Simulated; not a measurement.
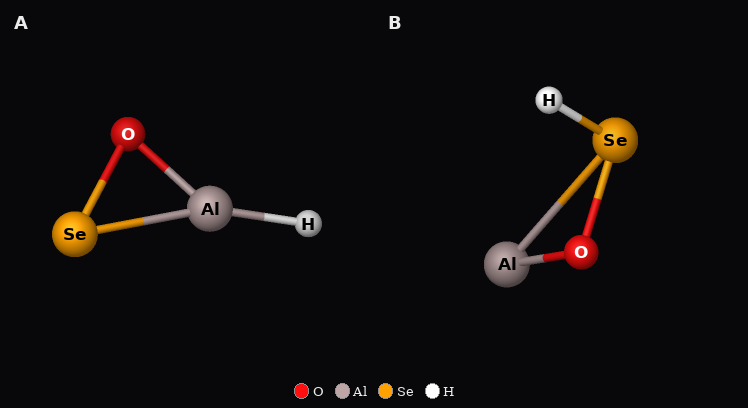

2 stationary structures of one formula. Geometries: PBE0-D4/def2-TZVP. Electronic energies: RHF-CCSD(T) (frozen core)/def2-TZVPP, without zero-point energy. No frequency run is at hand to confirm each as a minimum.

Rank them by energy, lowest first.

B is lowest (C1); A lies 3.0 kcal/mol above it (Cs).

Timing: of two timed runs behind this (CCSD(T)/def2-TZVPP), the shorter took 12 s of wall time and the longer 13 s, on 2 threads of Arm Neoverse V2. Shared hosts; development build.
